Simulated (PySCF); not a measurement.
**Run report: C6H4O2, excited-state calculation**

C6H4O2 (Benzoquinone), SMILES O=C1C=CC(=O)C=C1, computed with TDDFT PBE0/def2-SVPD, vertical, gas phase, core orbitals frozen in the response (PySCF 2.14.0).

The geometry comes from this level: PBE0-D3(BJ)/def2-SVP.

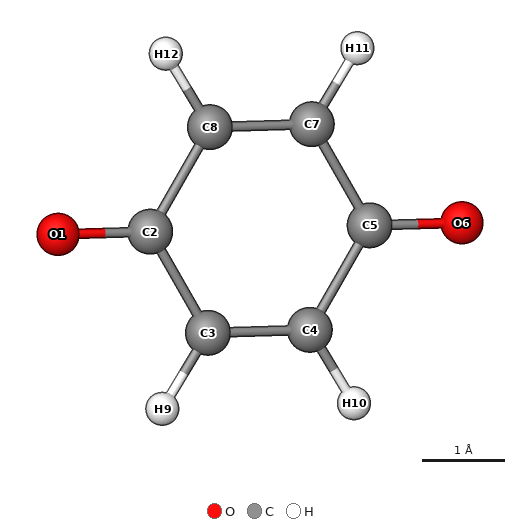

**Figure 1.** The structure (ball-and-stick view, seen at an oblique angle; atoms are numbered from 1 in the order of the input).

## Key numbers

| quantity | value |
| --- | --- |
| outcome | converged |
| total energy | −380.763446 hartree |
| HOMO | −8.05 eV |
| LUMO | −3.77 eV |
| dipole moment | 0.01 D |
| mean polarisability | 75.87 a.u. |
| lowest excitation | 2.56 eV |
| hardware | 1 CPU thread, shared host |
| wall time | 43 s |
| peak memory | 0.84 GiB |

## The input
```
{"job": {"kind": "uv", "xc": "PBE0", "basis": "def2-SVPD", "dynamic": true, "nstates": 6, "ntriplets": 0}, "charge": 0, "multiplicity": 1}
O     -0.774157    -2.475164    -0.596168
C     -0.419688    -1.346063    -0.324401
C      1.016715    -0.993396    -0.208415
C      1.408813     0.253935     0.093868
C      0.425759     1.340841     0.324680
O      0.781331     2.468332     0.601226
C     -1.010489     0.989142     0.205083
C     -1.402581    -0.258243    -0.096630
H      1.722659    -1.809956    -0.382219
H      2.460461     0.536517     0.185339
H     -1.716201     1.805943     0.377222
H     -2.454562    -0.540586    -0.189490
```

The first line tells a small driver script what to run in PySCF; the rest is the geometry in Å.

Launched with:
```bash
OMP_NUM_THREADS=1 python <driver script> task.json out
```

## Log
```
coarse grid: 11168 points
cycle   1  E = -380.4865056576  dE =  1.476e+00  |g| = 9.990e-01  |ddm| = 6.795e+00
cycle   2  E = -379.6680967804  dE =  8.184e-01  |g| = 2.254e+00  |ddm| = 4.345e+00
cycle   3  E = -380.6902475142  dE = -1.022e+00  |g| = 1.415e-01  |ddm| = 3.634e+00
cycle   4  E = -380.6941661881  dE = -3.919e-03  |g| = 7.480e-02  |ddm| = 4.228e-01
cycle   5  E = -380.6955363127  dE = -1.370e-03  |g| = 1.098e-02  |ddm| = 1.736e-01
cycle   6  E = -380.6955617298  dE = -2.542e-05  |g| = 3.504e-03  |ddm| = 2.781e-02
cycle   7  E = -380.6955643465  dE = -2.617e-06  |g| = 6.756e-04  |ddm| = 8.646e-03
final grid: 111152 points
cycle   8  E = -380.7634067378  dE = -1.858e-06  |g| = 1.379e-02  |ddm| = 1.491e-01
cycle   9  E = -380.7632590142  dE =  1.477e-04  |g| = 3.044e-02  |ddm| = 5.412e-02
cycle  10  E = -380.7634453257  dE = -1.863e-04  |g| = 9.233e-04  |ddm| = 3.788e-02
cycle  11  E = -380.7634455179  dE = -1.922e-07  |g| = 2.019e-04  |ddm| = 1.617e-03
cycle  12  E = -380.7634455274  dE = -9.560e-09  |g| = 6.672e-05  |ddm| = 7.141e-04
cycle  13  E = -380.7634455280  dE = -5.181e-10  |g| = 4.849e-05  |ddm| = 1.745e-04
cycle  14  E = -380.7634455285  dE = -5.505e-10  |g| = 1.151e-05  |ddm| = 8.264e-05
```

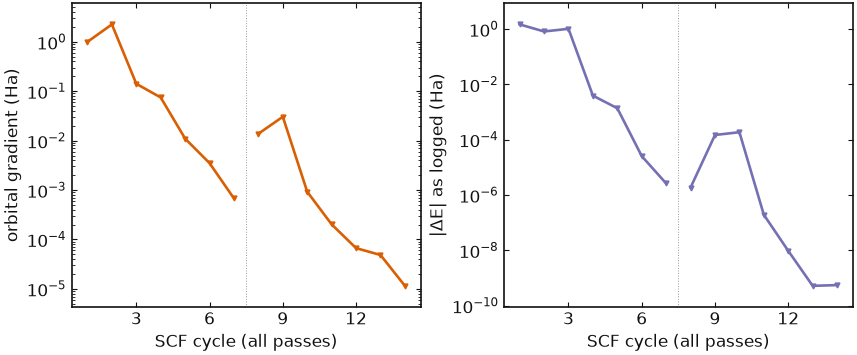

**Figure 2.** Convergence of the self-consistent field: orbital gradient and size of the energy change against the SCF cycle. The dotted line marks the change from a coarse to the final integration grid. The first 7 cycles use a coarse grid, the final grid takes over at cycle 8, and the field converges after 14 cycles in all.

```
converged SCF energy = -380.7634455285

Static polarisability (au): isotropic 75.874, principal 42.490 69.762 115.371

Singlet excitations
state   eV       nm        f      main configurations
  1   2.5599    484.3   0.00000   H->L 0.98
  2   2.8246    438.9   0.00000   H-1->L 0.97
  3   3.9571    313.3   0.00000   H-2->L 0.99
  4   5.0649    244.8   0.33896   H-3->L 0.90
  5   5.6045    221.2   0.00080   H->L+1 0.99
  6   5.9441    208.6   0.00000   H-1->L+1 0.99
```

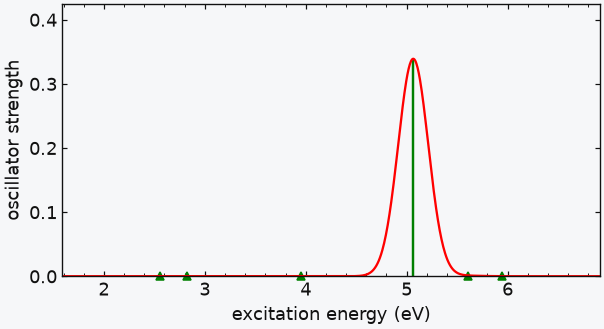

**Figure 3.** Computed excitations as sticks (degenerate states added up, dark ones marked on the axis), with a Gaussian envelope of 0.35 eV full width at half maximum, scaled to the tallest. Of the 6 states the lowest lies at 2.56 eV (f = 0.000); the strongest line is at 5.06 eV, or 245 nm (f = 0.339).

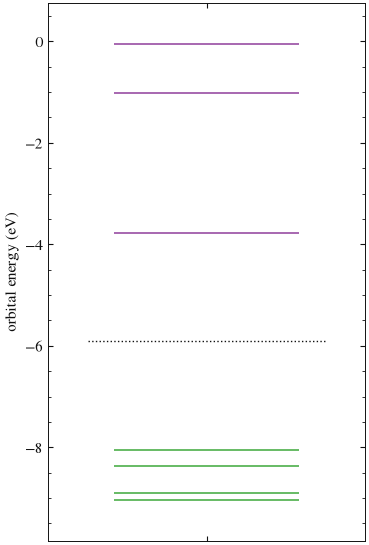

**Figure 4.** Orbital energies near the frontier; the dotted line parts filled from empty levels, and levels within 0.02 eV of each other stand side by side. Highest filled −8.05 eV, lowest empty −3.77 eV, 4.28 eV apart.

Hardware: one thread of AMD EPYC. The machine was shared with other jobs.
